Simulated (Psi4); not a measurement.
Single-point calculation of OF2

System: OF2 (oxygen difluoride), SMILES FOF.
Method: MP2/def2-TZVP, RHF (Psi4 1.11).

The geometry comes from this level: PBE0-D4/def2-TZVP.

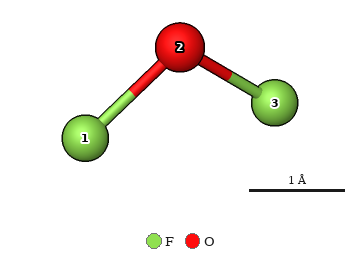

Figure 1. The input geometry (ball-and-stick view, seen at a tilt; atoms are numbered from 1 in the order of the input).

## The input (f2o.py)
```python
import psi4

psi4.set_memory('1600 MB')
psi4.set_num_threads(1)
psi4.set_output_file('run.log', False)

geom = psi4.geometry("""
F      0.953290    -0.339960     0.488270
O      0.000520     0.563910     0.062040
F     -0.953810    -0.223960    -0.550310
units angstrom
symmetry c1
""")

psi4.set_options(dict(puream=True, scf_type='df', num_frozen_docc=3, df_basis_scf='def2-universal-jfit'))

e_tot = psi4.energy('mp2/def2-TZVP')
print(f'total energy {e_tot:.8f} hartree = {e_tot * 27.211386:.5f} eV')
```

Hardware: 1 thread of Intel Xeon @ 2.70GHz, 189 GiB of memory available, shared host.

Launch command:
```bash
python f2o.py
```

## The program's output
```
urer,

    h
    h
    h

    -----------------------------------------------------------------------

   => Loading Basis Set <=

    Name: DEF2-TZVP
    Role: ORBITAL
    Keyword: BASIS

         ---------------------------------------------------------
                                   SCF
                              RHF Reference
                        1 Threads,   1525 MiB Core
         ---------------------------------------------------------

  ==> Geometry <==

    Molecular point group: c1
    Full point group: Cs

    Geometry (in Angstrom), charge = 0, multiplicity = 1:

       Center              X                  Y                   Z               Mass
    ------------   -----------------  -----------------  -----------------  -----------------
         F            1.072255051910    -0.310002745628     0.000000000000    18.998403162730
         O            0.032097056425     0.598014328621    -0.000000000000    15.994914619570
         F           -1.099277832333    -0.193470522396     0.000000000000    18.998403162730

  Running in c1 symmetry.

  Rotational constants: A =      2.06805  B =      0.37526  C =      0.31762 [cm^-1]
  Rotational constants: A =  61998.71924  B =  11249.89320  C =   9522.07758 [MHz]
  Nuclear repulsion =   74.899326329014286

  Charge       = 0
  Multiplicity = 1
  Electrons    = 26
  Nalpha       = 13
  Nbeta        = 13

  ==> Algorithm <==

  SCF Algorithm Type is DF.
  DIIS enabled.
  MOM disabled.
  Fractional occupation disabled.
  Guess Type is SAD.
  Energy threshold   = 1.00e-08
  Density threshold  = 1.00e-08
  Integral threshold = 1.00e-12

  ==> Primary Basis <==

  Basis Set: DEF2-TZVP
    Blend: DEF2-TZVP
    Number of shells: 33
    Number of basis functions: 93
    Number of Cartesian functions: 108
    Spherical Harmonics?: true
    Max angular momentum: 3

   => Loading Basis Set <=

    Name: DEF2-UNIVERSAL-JFIT
    Role: JKFIT
    Keyword: DF_BASIS_SCF

  ==> Integral Setup <==

  DFHelper Memory: AOs need 0.011 GiB; user supplied 1.118 GiB.
  SCF_SUBTYPE=INCORE selected. In-core MEM_DF algorithm will be used.
  Using in-core AOs.

  ==> MemDFJK: Density-Fitted J/K Matrices <==

    J tasked:                   Yes
    K tasked:                   Yes
    wK tasked:                   No
    Memory [MiB]:              1144
    Algorithm:                 Core
    Schwarz Cutoff:           1E-12
    Mask sparsity (%):       1.0175
    Fitting Condition:        1E-10

   => Auxiliary Basis Set <=

  Basis Set: DEF2-UNIVERSAL-JFIT
    Blend: DEF2-UNIVERSAL-JFIT
    Number of shells: 45
    Number of basis functions: 147
    Number of Cartesian functions: 183
    Spherical Harmonics?: true
    Max angular momentum: 4

  Minimum eigenvalue in the overlap matrix is 5.5006033288E-03.
  Reciprocal condition number of the overlap matrix is 1.2059208262E-03.
    Using symmetric orthogonalization.

  ==> Pre-Iterations <==

  SCF Guess: Superposition of Atomic Densities via on-the-fly atomic UHF (no occupation information).

   -------------------------
    Irrep   Nso     Nmo
   -------------------------
     A         93      93
   -------------------------
    Total      93      93
   -------------------------

  ==> Iterations <==

                           Total Energy        Delta E     RMS |[F,P]|

   @DF-RHF iter SAD:  -272.77111842223360   -2.72771e+02   0.00000e+00
   @DF-RHF iter   1:  -273.48938444234199   -7.18266e-01   5.01863e-03 ADIIS/DIIS
   @DF-RHF iter   2:  -273.53949464332686   -5.01102e-02   3.41937e-03 ADIIS/DIIS
   @DF-RHF iter   3:  -273.56714833460614   -2.76537e-02   6.77039e-04 ADIIS/DIIS
   @DF-RHF iter   4:  -273.56870027015106   -1.55194e-03   2.04344e-04 ADIIS/DIIS
   @DF-RHF iter   5:  -273.56891532299403   -2.15053e-04   5.21636e-05 DIIS
   @DF-RHF iter   6:  -273.56893739255759   -2.20696e-05   1.76196e-05 DIIS
   @DF-RHF iter   7:  -273.56894066059346   -3.26804e-06   4.46264e-06 DIIS
   @DF-RHF iter   8:  -273.56894085057377   -1.89980e-07   7.56011e-07 DIIS
   @DF-RHF iter   9:  -273.56894085610753   -5.53376e-09   1.85680e-07 DIIS
   @DF-RHF iter  10:  -273.56894085653903   -4.31498e-10   6.59947e-08 DIIS
   @DF-RHF iter  11:  -273.56894085660429   -6.52562e-11   1.69086e-08 DIIS
   @DF-RHF iter  12:  -273.56894085660758   -3.29692e-12   4.77510e-09 DIIS
  Energy and wave function converged.

  ==> Post-Iterations <==

    Orbital Energies [Eh]
    ---------------------

    Doubly Occupied:

       1A    -26.398565     2A    -26.398547     3A    -20.816573
       4A     -1.768058     5A     -1.641514     6A     -1.277681
       7A     -0.827602     8A     -0.809943     9A     -0.809386
      10A     -0.724409    11A     -0.680696    12A     -0.653331
      13A     -0.573357

    Virtual:

      14A      0.145829    15A      0.187730    16A      0.505440
      17A      0.546393    18A      0.555133    19A      0.557218
      20A      0.683168    21A      0.691242    22A      0.735500
      23A      0.742121    24A      0.752569    25A      0.839985
      26A      0.995151    27A      1.120369    28A      1.537153
      29A      1.557224    30A      1.575412    31A      2.000156
      32A      2.058295    33A      2.202490    34A      2.235367
      35A      2.264533    36A      2.318204    37A      2.408775
      38A      2.525435    39A      2.638476    40A      2.671974
      41A      2.742528    42A      2.823856    43A      2.972662
      44A      2.998552    45A      3.255463    46A      3.316732
      47A      3.570196    48A      3.598700    49A      3.629495
      50A      3.712591    51A      3.907335    52A      4.003480
      53A      4.687457    54A      4.768097    55A      5.399518
      56A      5.448222    57A      5.508282    58A      5.513759
      59A      5.526605    60A      5.954188    61A      6.187441
      62A      6.687278    63A      6.706003    64A      6.779721
      65A      7.007742    66A      7.225852    67A      7.350633
      68A      7.365164    69A      7.365357    70A      7.366111
      71A      7.366154    72A      7.413502    73A      7.445291
      74A      7.447455    75A      7.758978    76A      7.783929
      77A      7.834123    78A      7.879124    79A      8.608190
      80A      8.641803    81A      8.873923    82A      8.874634
      83A      8.884977    84A      8.932328    85A      9.188168
      86A      9.217476    87A      9.221190    88A      9.330863
      89A     10.125359    90A     10.161634    91A     44.818280
      92A     58.795021    93A     58.816663

    Final Occupation by Irrep:
              A
    DOCC [    13 ]
    NA   [    13 ]
    NB   [    13 ]

  @DF-RHF Final Energy:  -273.56894085660758

   => Energetics <=

    Nuclear Repulsion Energy =             74.8993263290142863
    One-Electron Energy =                -530.1772091892021308
    Two-Electron Energy =                 181.7089420035802334
    Total Energy =                       -273.5689408566075826

Computation Completed

Properties will be evaluated at   0.000000,   0.000000,   0.000000 [a0]

Properties computed using the SCF density matrix

 Multipole Moments:

 ------------------------------------------------------------------------------------
     Multipole            Electronic (a.u.)      Nuclear  (a.u.)        Total (a.u.)
 ------------------------------------------------------------------------------------

 L = 1.  Multiply by 2.5417464519 to convert [e a0] to [Debye]
 Dipole X            :         -0.0176788            0.0256463            0.0079675
 Dipole Y            :         -0.3296113            0.4778271            0.1482159
 Dipole Z            :         -0.0000000           -0.0000000           -0.0000000
 Magnitude           :                                                    0.1484298

 ------------------------------------------------------------------------------------

	total time  =          1 seconds =       0.02 minutes

  //>>>>>>>>>>>>>>>>>>>>>>>>>>>>>>>>>>>//
  //               DFMP2               //
  //<<<<<<<<<<<<<<<<<<<<<<<<<<<<<<<<<<<//

   => Loading Basis Set <=

    Name: (DEF2-TZVP AUX)
    Role: RIFIT
    Keyword: DF_BASIS_MP2

	 --------------------------------------------------------
	                          DF-MP2
	      2nd-Order Density-Fitted Moller-Plesset Theory
	              RMP2 Wavefunction,   1 Threads

	 --------------------------------------------------------

   => Auxiliary Basis Set <=

  Basis Set: (DEF2-TZVP AUX)
    Blend: DEF2-TZVP-RI
    Number of shells: 66
    Number of basis functions: 228
    Number of Cartesian functions: 285
    Spherical Harmonics?: true
    Max angular momentum: 4

	 --------------------------------------------------------
	                 NBF =    93, NAUX =   228
	 --------------------------------------------------------
	   CLASS    FOCC     OCC    AOCC    AVIR     VIR    FVIR
	   PAIRS       3      13      10      80      80       0
	 --------------------------------------------------------

	-----------------------------------------------------------
	 ==================> DF-MP2 Energies <====================
	-----------------------------------------------------------
	 Reference Energy          =    -273.5689408566075826 [Eh]
	 Singles Energy            =      -0.0000000000000000 [Eh]
	 Same-Spin Energy          =      -0.1916986967603434 [Eh]
	 Opposite-Spin Energy      =      -0.5562118214790684 [Eh]
	 Correlation Energy        =      -0.7479105182394118 [Eh]
	 Total Energy              =    -274.3168513748469763 [Eh]
	-----------------------------------------------------------
	 ================> DF-SCS-MP2 Energies <==================
	-----------------------------------------------------------
	 SCS Same-Spin Scale       =       0.3333333333333333 [-]
	 SCS Opposite-Spin Scale   =       1.2000000000000000 [-]
	 SCS Same-Spin Energy      =      -0.0638995655867811 [Eh]
	 SCS Opposite-Spin Energy  =      -0.6674541857748821 [Eh]
	 SCS Correlation Energy    =      -0.7313537513616633 [Eh]
	 SCS Total Energy          =    -274.3002946079692492 [Eh]
	-----------------------------------------------------------

	total time  =          0 seconds =       0.00 minutes
```

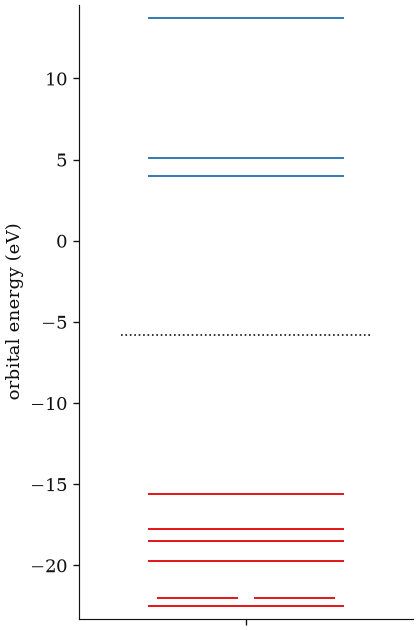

Figure 2. Orbital energies near the frontier (SCF reference); the dotted line parts filled from empty levels, and levels within 0.02 eV of each other stand side by side. Highest filled −15.60 eV, lowest empty 3.97 eV, 19.57 eV apart.

## Summary

- outcome: converged
- total energy: −274.316851 hartree
- SCF energy: −273.568941 hartree
- MP2 energy: −274.316851 hartree
- correlation energy: −0.747911 hartree
- basis functions: 93
- HOMO of the SCF reference: −15.60 eV
- LUMO of the SCF reference: 3.97 eV
- wall time: 2.9 s
- peak memory: 0.21 GiB

These settings are looser than, or depart from, a standard set-up, so the numbers are not reference values for this system. The record of the run, not the program, notes: Coulomb fitting set used for exchange.
